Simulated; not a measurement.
## Run report: Si$_{2}$H$_{4}$, geometry relaxation

- system: Si$_{2}$H$_{4}$
- method: B3LYP/def2-SVP, RKS

Figures and captions count atoms from 1; the log counts them from 0 in places.

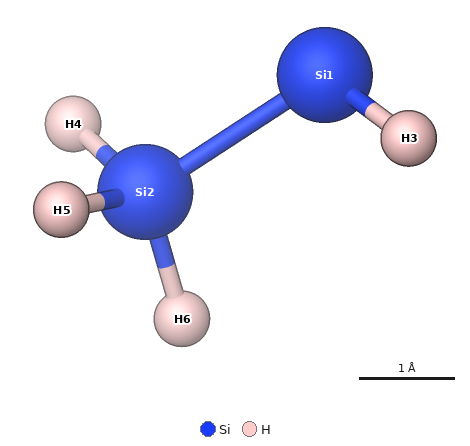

**Figure 1.** The structure as given in the input (ball-and-stick view, seen at a tilt; atoms are numbered from 1 in the order of the input).

## Input file
```yaml
basis:
  gaussian: {orbitals: def2-SVP}
crystal:
  periodic: [false, false, false]
  atoms:
    - {symbol: Si, position_ang: [0.719400, -0.131600, -0.719600]}
    - {symbol: Si, position_ang: [1.000400, -1.003300, 1.416100]}
    - {symbol: H, position_ang: [1.885800, 0.672200, -1.184600]}
    - {symbol: H, position_ang: [-0.178100, -1.849500, 1.741300]}
    - {symbol: H, position_ang: [1.115000, 0.064100, 2.449300]}
    - {symbol: H, position_ang: [2.228500, -1.840300, 1.468800]}
hamiltonian: {xc: {name: B3LYP}}
relax: {}
```

Machine: 1 thread of Arm Neoverse V2, 24 GiB of memory available, shared host.

Run as:
```bash
dft run job.yaml --threads 1 --pin off --max-ram 3480MiB --events-out events.jsonl --progress --plain --runs-dir runs
```

## The program's output
```
The last accepted step is kept in runs//last_step.txt (removed where the run ends without a failure and the disk answers)
Functional definition: B3LYP
  name "B3LYP"
  parameter a0 = 0.2
  parameter ax = 0.72
  parameter ac = 0.81
  exchange = (1 - a0 - ax)*slater_x + ax*b88_x + a0*exact_x
  correlation = (1 - ac)*vwn_rpa_c + ac*lyp_c
568 factors; integrals over basis functions are off by at most 1.9e-4 eV
mean field evaluation 1: about -15813.5138 eV, gradient 1.0e1 eV
mean field evaluation 2: about -15813.8813 eV, gradient 5.4e0 eV
mean field evaluation 4: about -15814.0089 eV, gradient 1.6e-1 eV
mean field evaluation 8: about -15814.0075 eV, gradient 1.1e-3 eV
mean field -15814.00745287 eV, -581.1540547738 hartree, gradient 1.6e-5 eV, S^2 0.000000; 0 other end points of the search recorded, 0 dependent functions left out
the calculation of the forces begins
reference -15814.00768507 eV, -581.1540633070 hartree; 16, 16 occupied and 40, 40 virtual orbitals, 568 factors
relax step   1: F+E_penalty+E_count = -15814.00745287 eV  Δ(F+E_penalty+E_count) = +0.000e0 eV  max|allowed force component| = 1.513e0 eV/Å  Δτ_max = 0.0000 Å  (21 SCF iters, accepted)
these checks for a lower state are left out or cut short: starts, cluster_reference, orbital_swaps, neighbouring_geometries, increment
568 factors; integrals over basis functions are off by at most 1.9e-4 eV
mean field evaluation 16: about -15814.2539 eV, gradient 1.4e-1 eV
mean field -15814.25413026 eV, -581.1631200006 hartree, gradient 2.7e-5 eV, S^2 0.000000; 0 other end points of the search recorded, 0 dependent functions left out
the calculation of the forces begins
reference -15814.25436687 eV, -581.1631286960 hartree; 16, 16 occupied and 40, 40 virtual orbitals, 568 factors
relax step   2: F+E_penalty+E_count = -15814.25413026 eV  Δ(F+E_penalty+E_count) = -2.467e-1 eV  max|allowed force component| = 4.741e-1 eV/Å  Δτ_max = 0.1976 Å  (24 SCF iters, accepted)
these checks for a lower state are left out or cut short: starts, cluster_reference, orbital_swaps, neighbouring_geometries, increment
568 factors; integrals over basis functions are off by at most 1.9e-4 eV
mean field -15814.28864141 eV, -581.1643882621 hartree, gradient 2.1e-5 eV, S^2 0.000000; 0 other end points of the search recorded, 0 dependent functions left out
the calculation of the forces begins
reference -15814.28887725 eV, -581.1643969291 hartree; 16, 16 occupied and 40, 40 virtual orbitals, 568 factors
relax step   3: F+E_penalty+E_count = -15814.28864141 eV  Δ(F+E_penalty+E_count) = -3.451e-2 eV  max|allowed force component| = 1.756e-1 eV/Å  Δτ_max = 0.0625 Å  (22 SCF iters, accepted)
these checks for a lower state are left out or cut short: starts, cluster_reference, orbital_swaps, neighbouring_geometries, increment
568 factors; integrals over basis functions are off by at most 1.8e-4 eV
mean field -15814.31224249 eV, -581.1652555855 hartree, gradient 2.8e-5 eV, S^2 0.000000; 0 other end points of the search recorded, 0 dependent functions left out
the calculation of the forces begins
reference -15814.31247676 eV, -581.1652641951 hartree; 16, 16 occupied and 40, 40 virtual orbitals, 568 factors
relax step   4: F+E_penalty+E_count = -15814.31224249 eV  Δ(F+E_penalty+E_count) = -2.360e-2 eV  max|allowed force component| = 1.518e-1 eV/Å  Δτ_max = 0.0976 Å  (22 SCF iters, accepted)
these checks for a lower state are left out or cut short: starts, cluster_reference, orbital_swaps, neighbouring_geometries, increment
568 factors; integrals over basis functions are off by at most 1.9e-4 eV
mean field evaluation 32: about -15814.3212 eV, gradient 1.1e-2 eV
mean field -15814.31999414 eV, -581.1655404535 hartree, gradient 2.0e-5 eV, S^2 0.000000; 0 other end points of the search recorded, 0 dependent functions left out
the calculation of the forces begins
reference -15814.32022779 eV, -581.1655490401 hartree; 16, 16 occupied and 40, 40 virtual orbitals, 568 factors
relax step   5: F+E_penalty+E_count = -15814.31999414 eV  Δ(F+E_penalty+E_count) = -7.752e-3 eV  max|allowed force component| = 2.707e-2 eV/Å  Δτ_max = 0.0761 Å  (22 SCF iters, accepted)
these checks for a lower state are left out or cut short: starts, cluster_reference, orbital_swaps, neighbouring_geometries, increment
568 factors; integrals over basis functions are off by at most 1.9e-4 eV
mean field -15814.32064910 eV, -581.1655645230 hartree, gradient 1.3e-5 eV, S^2 0.000000; 0 other end points of the search recorded, 0 dependent functions left out
the calculation of the forces begins
reference -15814.32088266 eV, -581.1655731060 hartree; 16, 16 occupied and 40, 40 virtual orbitals, 568 factors
relax step   6: F+E_penalty+E_count = -15814.32064910 eV  Δ(F+E_penalty+E_count) = -6.550e-4 eV  max|allowed force component| = 1.621e-2 eV/Å  Δτ_max = 0.0154 Å  (20 SCF iters, accepted)
these checks for a lower state are left out or cut short: starts, cluster_reference, orbital_swaps, neighbouring_geometries, increment
568 factors; integrals over basis functions are off by at most 1.9e-4 eV
mean field -15814.32071843 eV, -581.1655670706 hartree, gradient 4.5e-5 eV, S^2 0.000000; 0 other end points of the search recorded, 0 dependent functions left out
the calculation of the forces begins
reference -15814.32095191 eV, -581.1655756511 hartree; 16, 16 occupied and 40, 40 virtual orbitals, 568 factors
relax step   7: F+E_penalty+E_count = -15814.32071843 eV  Δ(F+E_penalty+E_count) = -6.932e-5 eV  max|allowed force component| = 3.243e-3 eV/Å  Δτ_max = 0.0041 Å  (18 SCF iters, accepted)
```

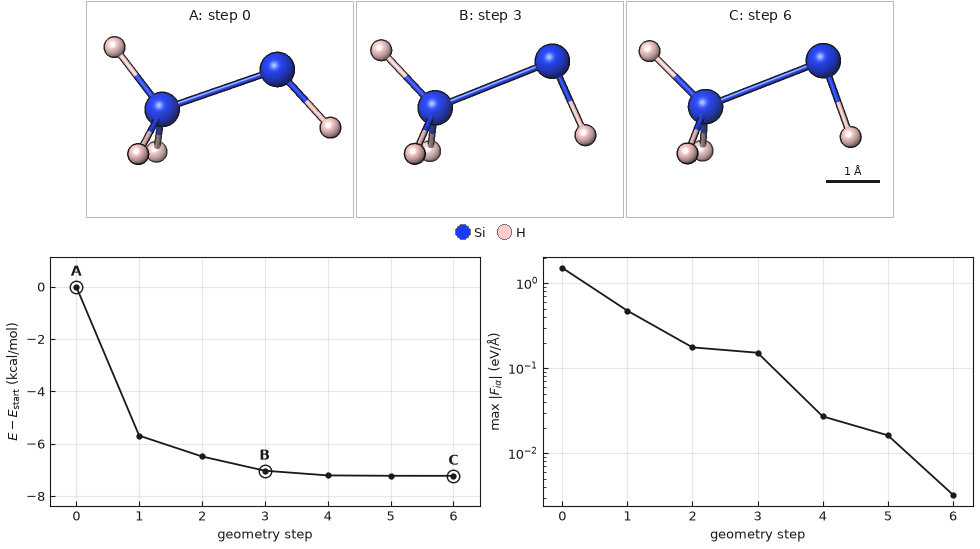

**Figure 2.** Frames of the relaxation (ball-and-stick view, seen at a tilt) above the curves, on which the letters mark them (the first geometry is step 0 here and step 1 in the log).

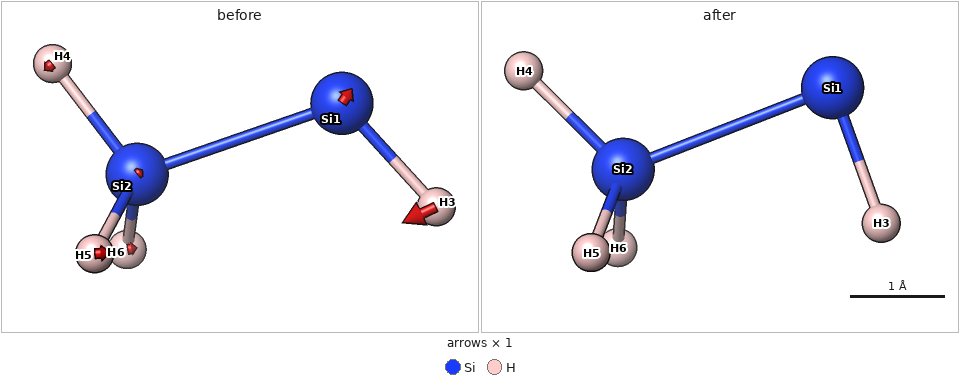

**Figure 3.** Before (left) and after (right) the relaxation, at one scale (ball-and-stick view, seen at a tilt). The red arrows give the displacements, at true length. The energy falls by 7.22 kcal/mol in 6 geometry steps. Largest force component: 1.5 eV/Å at the start, 0.0032 eV/Å at the end. H3 moves most after the best rigid fit: 0.41 Å. By element the largest moves are H 0.41 Å, Si 0.20 Å. Among the contacts that change: Si1–Si2 2.324 → 2.410 Å, Si1–H3 1.491 → 1.534 Å, Si2–H5 1.490 → 1.500 Å, Si2–H4 1.487 → 1.494 Å. Among the angles that change: Si2–Si1–H3 113.2° → 88.5°, Si1–Si2–H4 108.6° → 114.2°, Si1–Si2–H5 112.2° → 109.3°. (Atoms are counted from 1 in the order of the input.)

```
568 factors; integrals over basis functions are off by at most 1.9e-4 eV
mean field -15814.32071843 eV, -581.1655670706 hartree, gradient 4.5e-5 eV, S^2 0.000000; 1 other end points of the search recorded, 0 dependent functions left out
the calculation of the forces begins
reference -15814.32095191 eV, -581.1655756511 hartree; 16, 16 occupied and 40, 40 virtual orbitals, 568 factors
Total energy: -15814.32095191 eV, -581.1655756511 hartree
Atom 0 at     0.596833    -0.135664    -0.880325 Å, force    -0.000635     0.000181    -0.001577 eV/Å
Atom 1 at     0.972301    -0.999247     1.338299 Å, force    -0.003243    -0.002116     0.001138 eV/Å
Atom 2 at     1.954736     0.571813    -0.791183 Å, force     0.000500     0.000288     0.000445 eV/Å
Atom 3 at    -0.129383    -1.867884     1.853086 Å, force     0.000411     0.000430    -0.000562 eV/Å
Atom 4 at     1.138215     0.145331     2.293212 Å, force     0.002549    -0.001068    -0.000588 eV/Å
Atom 5 at     2.238299    -1.802750     1.358211 Å, force     0.000419     0.002286     0.001144 eV/Å
Dipole moment:     0.023679     0.031815    -0.041509 e Å
```

## Trajectory as extended XYZ (Å, eV, eV/Å), 7 frames, from step=1 to step=7
```
6
Properties=species:S:1:pos:R:3:forces:R:3 step=1 energy=-15814.00745
Si    0.7194   -0.1316   -0.7196   -1.5132  -0.1498  -1.2797
Si    1.0004   -1.0033    1.4161    0.6158   0.1244   0.4795
H     1.8858    0.6722   -1.1846    0.8310   0.1839   0.5432
H    -0.1781   -1.8495    1.7413   -0.0740  -0.0360  -0.0336
H     1.1150    0.0641    2.4493   -0.0081   0.0846   0.1715
H     2.2285   -1.8403    1.4688    0.1485  -0.2070   0.1190
6
Properties=species:S:1:pos:R:3:forces:R:3 step=2 energy=-15814.25413
Si    0.5635   -0.1523   -0.8392    0.4741   0.3405  -0.1601
Si    1.0499   -0.9622    1.3773   -0.2942  -0.2174   0.0639
H     1.9195    0.6093   -1.0009   -0.3445  -0.2167   0.0979
H    -0.1417   -1.8084    1.6953    0.0331  -0.0707   0.1729
H     1.1303    0.0764    2.4530    0.0569   0.1072  -0.0900
H     2.2495   -1.8512    1.4858    0.0746   0.0572  -0.0846
6
Properties=species:S:1:pos:R:3:forces:R:3 step=3 energy=-15814.28864
Si    0.5835   -0.1323   -0.8511    0.1394   0.1128  -0.0578
Si    1.0249   -0.9784    1.3753   -0.1756  -0.1167  -0.0228
H     1.9314    0.6084   -0.9772   -0.1009  -0.1060   0.1252
H    -0.1437   -1.8383    1.7501    0.0633   0.0072   0.0696
H     1.1280    0.0950    2.4171    0.0418   0.0451  -0.0703
H     2.2469   -1.8428    1.4570    0.0319   0.0576  -0.0439
6
Properties=species:S:1:pos:R:3:forces:R:3 step=4 energy=-15814.31224
Si    0.6017   -0.1381   -0.8602   -0.0594   0.0427  -0.1518
Si    0.9900   -0.9944    1.3523    0.0826  -0.0335   0.1438
H     1.9450    0.6019   -0.8808    0.0076  -0.0438   0.1025
H    -0.1384   -1.8588    1.8189    0.0188   0.0137  -0.0035
H     1.1307    0.1305    2.3433    0.0213  -0.0682  -0.0848
H     2.2420   -1.8296    1.3977   -0.0708   0.0891  -0.0062
6
Properties=species:S:1:pos:R:3:forces:R:3 step=5 energy=-15814.31999
Si    0.5955   -0.1375   -0.8800   -0.0010  -0.0001  -0.0017
Si    0.9807   -0.9956    1.3397   -0.0224  -0.0231   0.0223
H     1.9486    0.5782   -0.8085    0.0179   0.0085   0.0024
H    -0.1283   -1.8609    1.8410   -0.0194  -0.0167   0.0104
H     1.1363    0.1401    2.3075    0.0194   0.0043  -0.0215
H     2.2382   -1.8127    1.3716    0.0056   0.0271  -0.0119
6
Properties=species:S:1:pos:R:3:forces:R:3 step=6 energy=-15814.32065
Si    0.5969   -0.1353   -0.8809   -0.0073  -0.0035  -0.0015
Si    0.9739   -0.9981    1.3378   -0.0114  -0.0141   0.0162
H     1.9539    0.5729   -0.7950    0.0093   0.0046   0.0017
H    -0.1281   -1.8668    1.8522   -0.0036   0.0006  -0.0057
H     1.1369    0.1439    2.2965    0.0089   0.0022  -0.0074
H     2.2377   -1.8051    1.3608    0.0040   0.0101  -0.0033
6
Properties=species:S:1:pos:R:3:forces:R:3 step=7 energy=-15814.32072
Si    0.5968   -0.1357   -0.8803   -0.0006   0.0002  -0.0016
Si    0.9723   -0.9992    1.3383   -0.0032  -0.0021   0.0011
H     1.9547    0.5718   -0.7912    0.0005   0.0003   0.0004
H    -0.1294   -1.8679    1.8531    0.0004   0.0004  -0.0006
H     1.1382    0.1453    2.2932    0.0025  -0.0011  -0.0006
H     2.2383   -1.8028    1.3582    0.0004   0.0023   0.0011
```

## Key numbers

```json
{"quantity": "outcome", "value": "converged"}
{"quantity": "total energy", "value": "−581.165576 hartree"}
{"quantity": "basis functions", "value": "56"}
{"quantity": "largest force", "value": "0.004 eV/Å"}
{"quantity": "SCF solution under orbital rotations", "value": "stable"}
{"quantity": "dipole moment", "value": "0.28 D"}
{"quantity": "wall time", "value": "8.1 s"}
{"quantity": "peak memory", "value": "0.1 GiB"}
```
